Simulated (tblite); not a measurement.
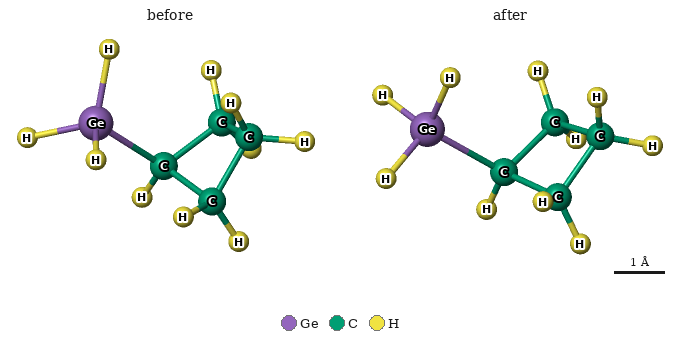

The structure of C4H10Ge before (left) and after (right) a relaxation, at one scale.

A ball-and-stick model, seen at a tilt.

The calculation used GFN2-xTB geometry optimisation, gas phase (tblite 0.8.0). 

Q: Summarise the run.

A: The energy falls by 0.574 eV in 113 geometry steps. The largest move after the best rigid fit is that of an H atom, 1.26 Å. Largest moves by element: H 1.26 Å, C 0.32 Å, Ge 0.21 Å. Some distances before and after: Ge–H 1.566 → 1.497 Å, C–C 1.492 → 1.533 Å, Ge–H 1.537 → 1.497 Å, C–H 1.127 → 1.089 Å. Bond angles that change, for instance: C–C–H 106.7° → 116.5°, H–C–H 116.2° → 108.7°, H–Ge–H 114.2° → 107.1°. Among other motions, torsion angles change about C–Ge by about 50°.

Run time: the GFN2-xTB geometry optimisation behind this (15 atoms in its input) took 0.42 s of wall time on one thread of Arm Neoverse V2, with a peak memory of 0.18 GiB. The host was shared with other jobs, which can slow a run.
